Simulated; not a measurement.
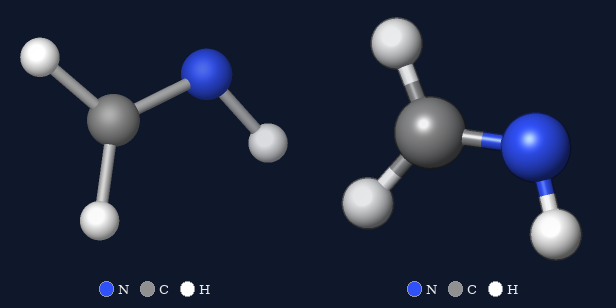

Both panels show the same species.

The computed structure is the end point of a PBE0-D4/def2-TZVP optimisation.

> Give the formula.

CH₃N, 5 atoms: 1 carbon, 3 hydrogen and 1 nitrogen.

> How many bonds of each kind are drawn?

2 C–H, 1 C–N, 1 N–H. Sticks follow a distance rule.

> Which point group does it belong to?

Cs.

> How many sets of symmetry-equivalent atoms are there?

5: 1 N, 1 C, 1 H, 1 H, 1 H.

More results for the same structure follow; atom numbers are the same in all pictures, views and colours differ.

**Geometry**

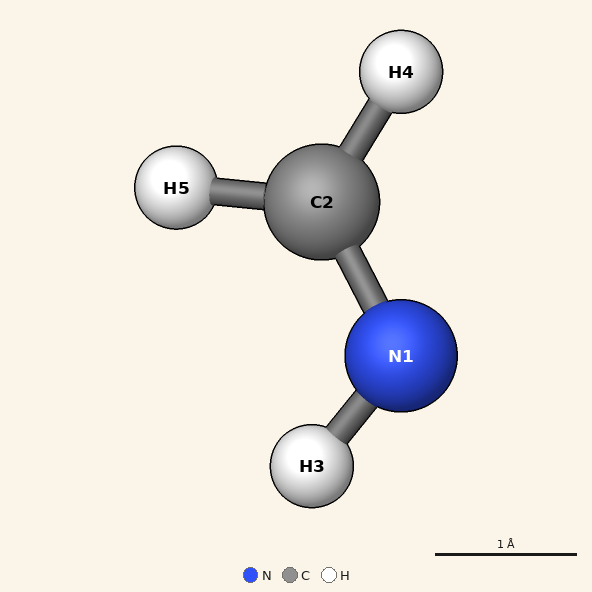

Which atoms are bonded, and how long are the bonds?

| bond | length (Å) |
| --- | --- |
| N1–C2 | 1.261 |
| N1–H3 | 1.021 |
| C2–H4 | 1.092 |
| C2–H5 | 1.096 |

**Vibrations**

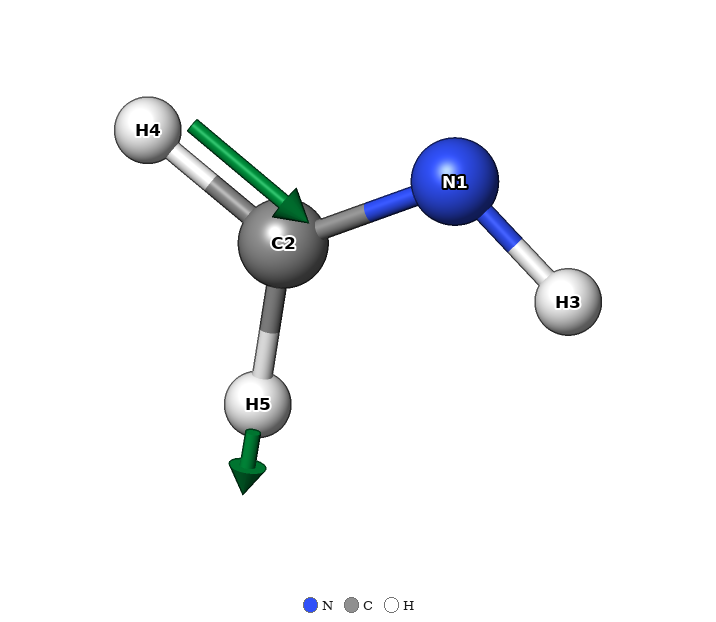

The arrows show one normal mode. Harmonic vibrations computed with RKS PBE0-D4/def2-TZVP at a stationary point of the same level.

> Describe the motion.

Mostly out-of-phase stretching of 2 C–H bonds.

> At what wavenumber does it lie?

3132 cm⁻¹; it is mode 8 of 9 counted from the lowest.

**Electronic properties**

Method: RKS PBE0-D4/def2-TZVPP.

What does the calculation give?

- HOMO energy (Kohn–Sham orbital): −7.78 eV
- LUMO energy (Kohn–Sham orbital): −0.45 eV
- HOMO–LUMO gap: 7.33 eV

**Dipole moment**

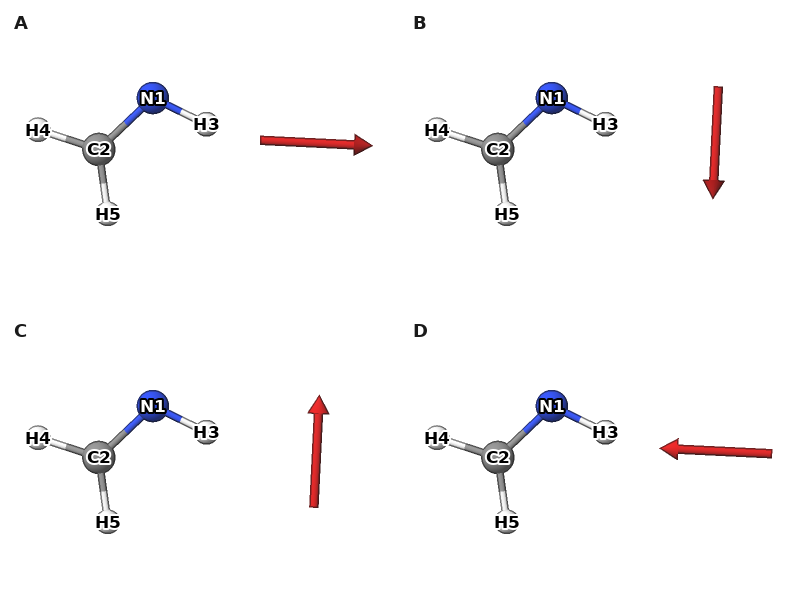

The same molecule four times, each with an arrow. Level of theory: RKS PBE0-D4/def2-TZVP.

> Which arrow points along the dipole moment, from the negative to the positive end?

B. The dipole moment is 2.01 D; it points from the side of N1 to the side of H5 (the outermost atoms at the two ends).

Wall-clock times with 5 atoms in the input: PBE0-D4/def2-TZVPP, 0.81 s; PBE0-D4/def2-TZVP relaxation, 3.4 s; PBE0-D4/def2-TZVP vibrational analysis, 16 s. They ran on 8 threads of Intel Xeon at 2.5 GHz. Launch command: `dft run in.yaml --threads 8 --pin off --events-out ev --progress --plain --max-ram 19148MiB`. The times give a sense of scale, and aren't a controlled comparison. The hosts were shared, so the times are rough. The program was a development build.
